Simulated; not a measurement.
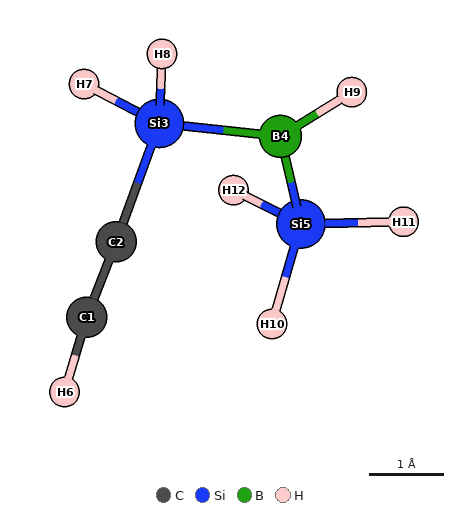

C2H7BSi2, before the relaxation. The picture is a ball-and-stick view, seen from a free direction.

The run prepares the start of a later molecular dynamics calculation, from a guessed geometry.

All numbers below come from RKS PBE/STO-3G.

Input file:
```yaml
crystal:
  periodic: [false, false, false]
  atoms:
    - { symbol: C, position_ang: [0.1548, 2.5377, 1.3128] }
    - { symbol: C, position_ang: [0.2224, 1.3809, 1.3219] }
    - { symbol: Si, position_ang: [0.3729, -0.421, 1.3374] }
    - { symbol: B, position_ang: [-0.536, -1.1795, -0.1142] }
    - { symbol: Si, position_ang: [-0.1933, -0.6987, -1.9553] }
    - { symbol: H, position_ang: [0.0008, 3.6512, 1.2803] }
    - { symbol: H, position_ang: [1.8512, -0.7737, 1.2008] }
    - { symbol: H, position_ang: [-0.0605, -0.9298, 2.622] }
    - { symbol: H, position_ang: [-1.4779, -1.9382, 0.1536] }
    - { symbol: H, position_ang: [-0.3637, 0.7619, -2.0702] }
    - { symbol: H, position_ang: [-1.1103, -1.3975, -2.8353] }
    - { symbol: H, position_ang: [1.2165, -1.0483, -2.2199] }
basis:
  gaussian: { orbitals: STO-3G }
hamiltonian:
  xc: pbe
relax:
  f_tol: 0.02
  max_steps: 40
scf:
  lower_state_search: "off"
output:
  orbitals: {}
```

Run as
```bash
dft run input.yaml --threads 1 --pin off --max-ram 2048MiB --backend cpu --events-out ev --progress --plain --runs-dir out
```

Question: Where does the relaxation end?

Answer: The largest move after the best rigid fit is that of H9, 1.47 Å. By element the largest moves are H 1.47 Å, B 0.45 Å, C 0.27 Å, Si 0.22 Å. Some distances before and after: Si3–B4 1.873 → 1.968 Å, Si3–H7 1.526 → 1.462 Å, C1–C2 1.159 → 1.218 Å, B4–H9 1.239 → 1.184 Å. Among the angles between lasting bonds that change: B4–Si5–H10 107.5° → 114.4°, H11–Si5–H12 112.4° → 106.9°, C2–C1–H6 175.3° → 179.8°. Among other motions, groups turn about Si3–B4 by about 60°, B4–Si5 by about 40°. Over 20 accepted moves (22 points after the start) the energy falls by 13.9 kcal/mol. The largest force component goes from 9.8 to 0.016 eV/Å. The line search rejected the trial steps at points 9, 21 of the run, counted from 0.

History of the run:

| step | E − E(0), kcal/mol | largest force component, eV/Å | note |
| --- | --- | --- | --- |
| 0 | 0.00 | 9.7553 |  |
| 1 | -11.44 | 1.7107 |  |
| 2 | -12.61 | 0.6502 |  |
| 3 | -12.89 | 0.0712 |  |
| 4 | -13.08 | 0.0461 |  |
| 5 | -13.12 | 0.0641 |  |
| 6 | -13.18 | 0.1688 |  |
| 7 | -13.26 | 0.2793 |  |
| 8 | -13.38 | 0.1379 |  |
| 9 | -12.63 | 0.6214 | rejected |
| 10 | -13.58 | 0.0579 |  |
| 11 | -13.69 | 0.0475 |  |
| 12 | -13.76 | 0.1462 |  |
| 13 | -13.77 | 0.2228 |  |
| 14 | -13.83 | 0.1729 |  |
| 15 | -13.89 | 0.0612 |  |
| 16 | -13.92 | 0.0517 |  |
| 17 | -13.92 | 0.0585 |  |
| 18 | -13.93 | 0.0349 |  |
| 19 | -13.94 | 0.0236 |  |
| 20 | -13.94 | 0.0258 |  |
| 21 | -13.94 | 0.0463 | rejected |
| 22 | -13.94 | 0.0159 |  |

The structure at the end:

```xyz
12

C     0.3828    2.6137    1.1895
C     0.3240    1.4041    1.3229
Si    0.2285   -0.4165    1.4956
B    -0.1331   -1.3784   -0.1825
Si   -0.3924   -0.5949   -1.9606
H     0.4365    3.6932    1.0743
H     1.4906   -0.8717    2.0769
H    -0.8202   -0.7130    2.4709
H    -0.1666   -2.5581   -0.0912
H    -0.7070    0.8256   -1.9520
H    -1.4255   -1.2931   -2.7150
H     0.8592   -0.7659   -2.6949
```

After the run, drawn alike:

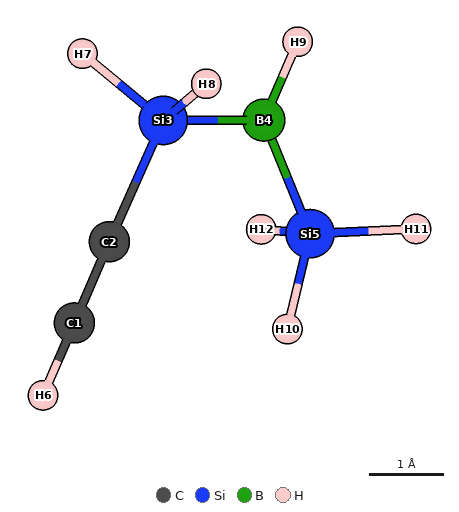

Limits of the set-up: STO-3G is a minimal basis, so the numbers are rough.

The PBE/STO-3G relaxation behind this (12 atoms in its input) took 2.5 min of wall time on one thread of Intel Xeon at 2.5 GHz (Skylake/Cascade Lake), with a peak memory of 0.12 GiB. The host was shared with other jobs. The program was a development build.
